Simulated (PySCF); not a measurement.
# C$_{4}$H$_{12}$Si$_{3}$ (SMILES C#C[SiH2]C[SiH2]C[SiH3]): what the fields show

```xyz
19

C     4.3521    0.3595   -1.0023
C     3.3370    0.2938   -0.3612
Si    1.7638    0.1668    0.6113
C     0.5800   -0.9801   -0.3352
Si   -1.0334   -1.4158    0.5649
C    -1.9897    0.1617    1.0186
Si   -2.4332    1.3059   -0.4279
H     5.2423    0.4217   -1.5610
H     2.0980   -0.3922    1.9290
H     1.2077    1.5201    0.7462
H     0.3378   -0.5206   -1.2940
H     1.1040   -1.9068   -0.5708
H    -1.8679   -2.2707   -0.2938
H    -0.7229   -2.1654    1.7941
H    -2.9093   -0.1320    1.5253
H    -1.4129    0.7285    1.7502
H    -1.2184    1.8413   -1.0484
H    -3.2015    0.5650   -1.4319
H    -3.2434    2.4284    0.0591
```

Geometry: GFN2-xTB.

Method: B3LYP/def2-SVPD, SCF density, gas phase in PySCF.

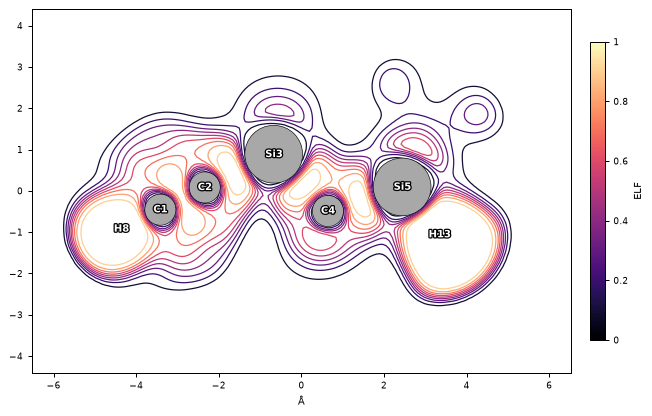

Figure 1. Electron localisation function on the plane of atoms C2, Si3 and C4. Grey discs cover the atomic cores.

### Describe what can be read from this map.

- The plane passes through C, Si and H nuclei.
- C–C (1.20 Å): the ELF peaks at about 0.85 between the atoms; a short, multiple covalent bond.
- C–Si (1.85 Å): the ELF peaks at about 0.95 between the atoms; localised, covalent bonding.
- C–H (1.05 Å): the ELF climbs to about 1 towards the hydrogen, as it does in any bond to H (an ordinary covalent bond to hydrogen).
- C–Si (1.90 Å): the ELF peaks at about 0.95 between the atoms: localised, covalent bonding.
- Si–H (1.47 Å): the ELF climbs to about 1 towards the hydrogen.

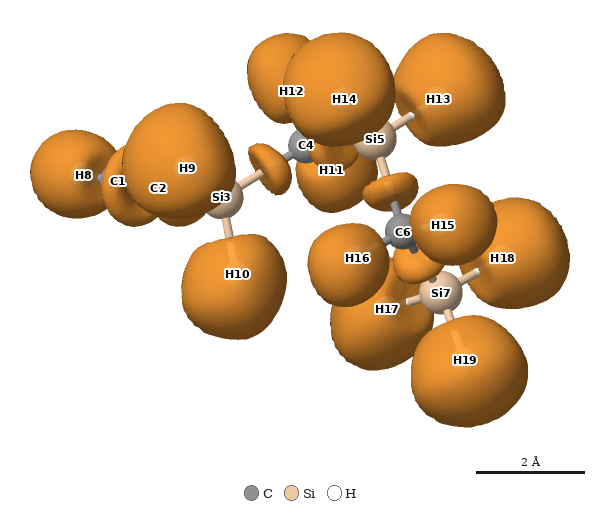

Figure 2. Isosurface of the electron localisation function at 0.85 (orange), seen at a tilt. Only the valence region is drawn (cores and ρ < 0.01 e/Å³ removed).

### What do the ELF domains correspond to?

The ELF exceeds this value in one region between bonded C–C atoms (shared pairs), five regions between bonded C–Si atoms (shared pairs) and twelve regions around hydrogen nuclei.

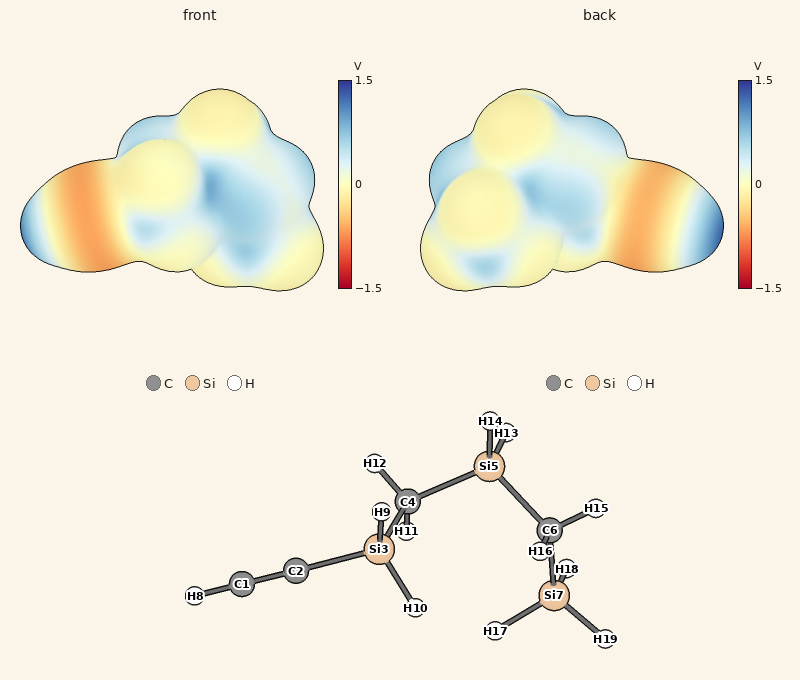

Figure 3. The electrostatic potential painted on the density surface at 0.001 e/bohr³, seen from the front and from behind; the colour scale runs from red (negative) to blue (positive). The bare structure is drawn below in the same view.

### Where is the surface potential most negative and most positive?

The most negative region (about −0.6 V) lies over C1 and C2, the most positive (about +1.2 V) over H8.

The TDDFT B3LYP/def2-SVPD run behind this (19 atoms in its input) took 76 s on one thread of Arm Neoverse V1, with a peak memory of 1.1 GiB. The host was shared, so the time is rough.
